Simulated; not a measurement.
# BH3O: what the fields show

```yaml
atoms:
  - { symbol: B, position_ang: [0.3671, -0.0160, 0.0753] }
  - { symbol: O, position_ang: [0.5830, -0.1151, 1.4099] }
  - { symbol: H, position_ang: [-0.2449, -0.2084, 1.9156] }
  - { symbol: H, position_ang: [1.3579, 0.1029, -0.6205] }
  - { symbol: H, position_ang: [-0.7656, -0.0447, -0.3837] }
```

Computed with an electronic-structure code, RKS PBE-D4/def2-SVP.

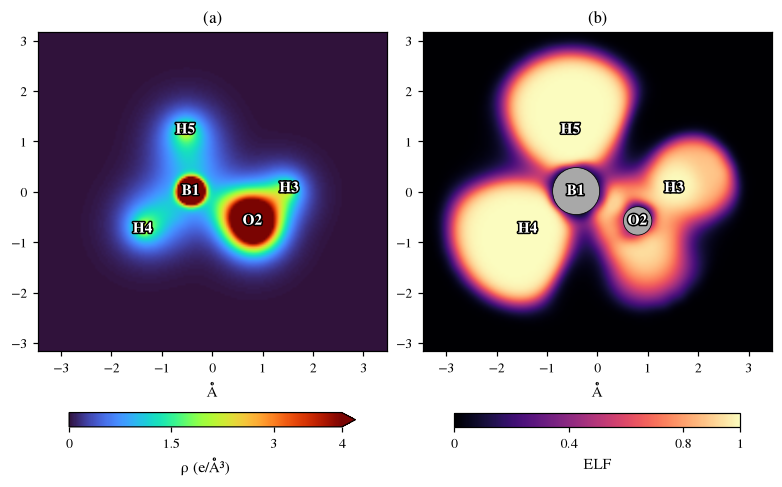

Figure 1. (a) electron density; (b) electron localisation function on the molecular plane. Grey discs cover the atomic cores in the ELF map.

Q: What does the map show?

A: Atoms in the plane: B, O and H. B–O (1.36 Å): ρ at the midpoint is about 2.1 e/Å³; the ELF peaks at about 0.90 between the atoms (a short, strongly polar bond). O–H (0.97 Å): the density is about 3.6 e/Å³ at the midpoint; the ELF climbs to about 1 towards the hydrogen, as it does in any bond to H (an ordinary covalent bond to hydrogen). B–H (1.22 Å): the density is about 1.2 e/Å³ at the midpoint; the ELF climbs to about 1 towards the hydrogen (an ordinary covalent bond to hydrogen). The ELF also peaks beside O2, away from the bonds: lone-pair regions.

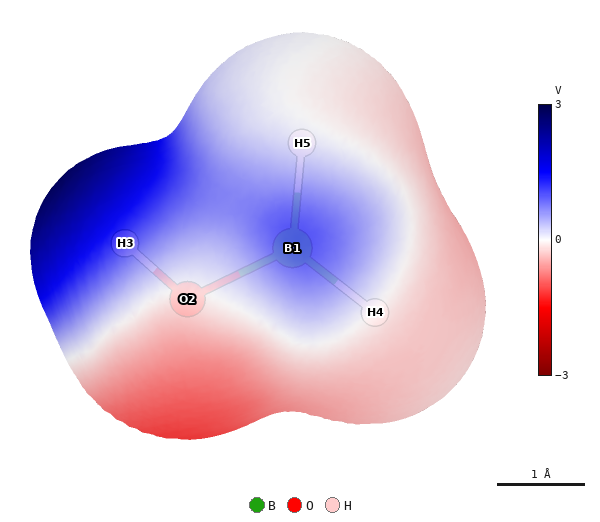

Figure 2. The molecular electrostatic potential painted on the density surface at 0.002 e/bohr³, seen across its widest extent; red is negative and blue positive.

Q: Which sites attract a positive test charge, and which a negative one?

A: A positive charge is drawn to the negative regions and a negative charge to the positive ones. The most negative region (about −1.2 V, or −28 kcal/mol for a unit charge) lies over O2, the most positive (about +2.8 V, or +65 kcal/mol for a unit charge) over H3. O2 is a likely acceptor of a hydrogen bond.

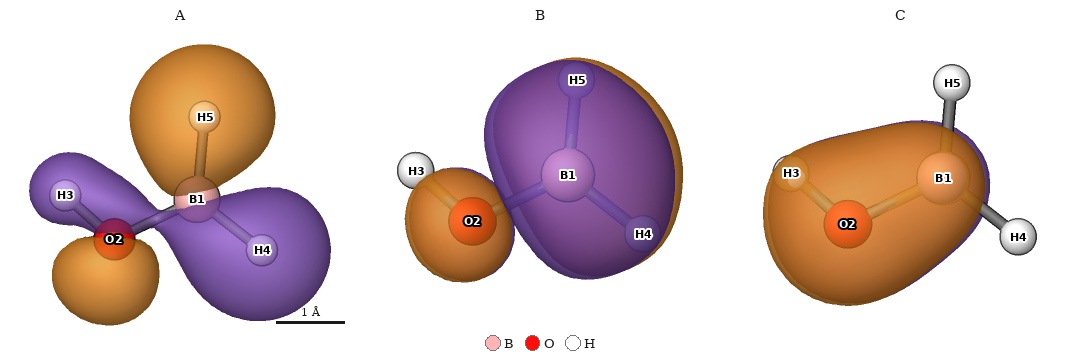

Figure 3. Three frontier orbitals at ±0.1 Å⁻³ᐟ² (orange and purple are the two phases), in no order.

Q: Order the three orbitals by energy and name them.

A: C is the HOMO−1 (−8.91 eV). Its weight (Hirshfeld) is mainly on O2 (about 75 %) and B1 (about 20 %); it changes sign across the molecular plane (π type). A is the HOMO (−7.19 eV). Its weight (Hirshfeld) is mainly on B1 (about 30 %), O2 (about 25 %), H5 (about 25 %) and H4 (about 20 %); it is symmetric in the molecular plane (an in-plane orbital: σ, lone-pair or in-plane π type). B is the LUMO (−1.25 eV). It lies mainly on B1 (about 65 %), O2 (about 20 %), H5 (about 10 %) and H4 (about 5 %); it changes sign across the molecular plane (π type).

Q: What is the HOMO–LUMO gap?

A: 5.94 eV between the orbital energies.

The PBE-D4/def2-SVP relaxation behind this (5 atoms in its input) took 3.3 s of wall time on one thread of Arm Neoverse V2, with a peak memory of 0.096 GiB. The command was `dft run input.yaml --threads 1 --pin off --max-ram 2048MiB --backend cpu --events-out ev --progress --plain --runs-dir out`. The host was shared, and the program was a development build.
